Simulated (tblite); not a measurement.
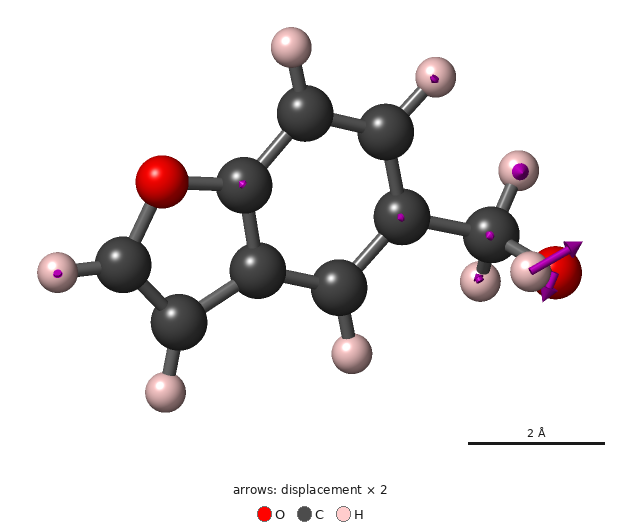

This is a relaxation of C₉H₈O₂. The starting structure is drawn; purple arrows show the displacements, 2 times their true length. The two geometries are superimposed by the best rigid fit.

A ball-and-stick model, seen at a tilt.

Level of theory: GFN2-xTB geometry optimisation, gas phase in tblite. 

Which element moves most?

Hydrogen: up to 0.45 Å, against 0.24 Å for oxygen.

What did the optimiser do to the structure, and how much energy did it gain?

Over 68 geometry steps the energy falls by 3.67 kcal/mol. An H atom moves most after the best rigid fit: 0.45 Å. By element the largest moves are H 0.45 Å, O 0.24 Å, C 0.05 Å. Among the contacts that change: C–C 1.384 → 1.353 Å, C–C 1.384 → 1.410 Å, C–C 1.402 → 1.382 Å, C–H 1.097 → 1.080 Å. Among the angles between lasting bonds that change: O–C–H 109.2° → 105.1°, C–C–O 125.3° → 127.8°, C–C–H 133.7° → 131.2°. Among other motions, torsion angles change about C–O by about 45°.
